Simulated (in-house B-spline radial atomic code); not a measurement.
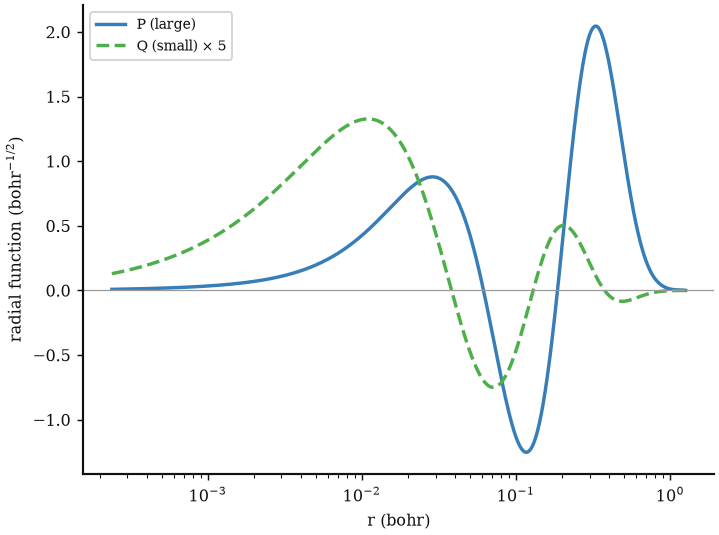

The Po⁴⁴⁺ ion; electrons: [Kr] 4d4 (4d3/2: 4). Theory: Dirac-Hartree-Fock, average of configuration, Fermi nucleus, basis-set limit (computed with an in-house B-spline radial code).

The plot shows the large and small radial components of one occupied spinor.

> Which spinor (n, l, j) is it?

It is 4p1/2. The spinor has κ = 1: the large component has l = 1 and 2 radial nodes (r = 0.0615 and 0.186 bohr), the small one has l = 0. The small component carries 0.34 % of the norm; ⟨r⟩ = 0.336 bohr and the eigenvalue is −2681 eV. The nodes of P give n − l − 1 and its extent picks the shell; Q has as many nodes as P for κ < 0 and one more for κ > 0.

Timing: a run of the calculation behind this took 0.45 s of wall time on one thread (processor not recorded).
